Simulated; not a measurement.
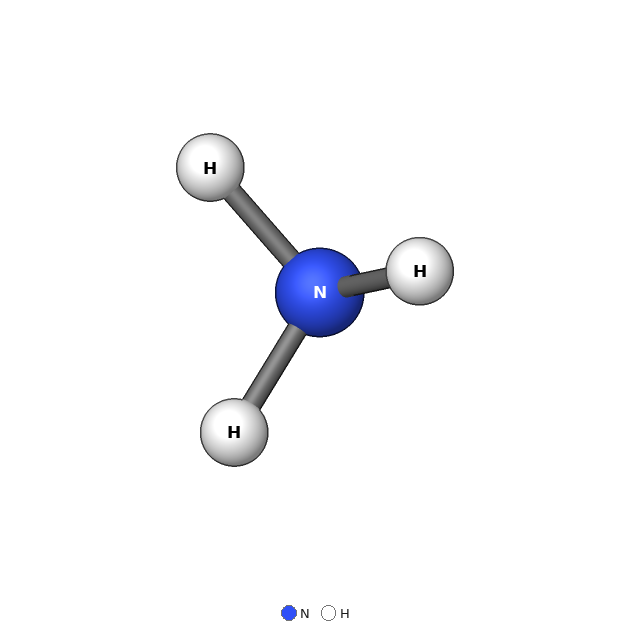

Harmonic vibrations computed with RKS PBE0-D4/def2-TZVP at a stationary point of the same level.

> How many imaginary frequencies does it have?

A minimum: no imaginary frequency, and the lowest mode lies at 1030 cm⁻¹.

> How many vibrational modes are there, and where do they lie?

6 modes: 1030, 1669, 1669, 3504, 3633, 3633 cm⁻¹.

Time and hardware: the PBE0-D4/def2-TZVP vibrational analysis behind this (4 atoms in its input) needed 1.5 s (wall time) on 4 threads of Arm Neoverse V1. The host was shared with other jobs. The program was a development build.
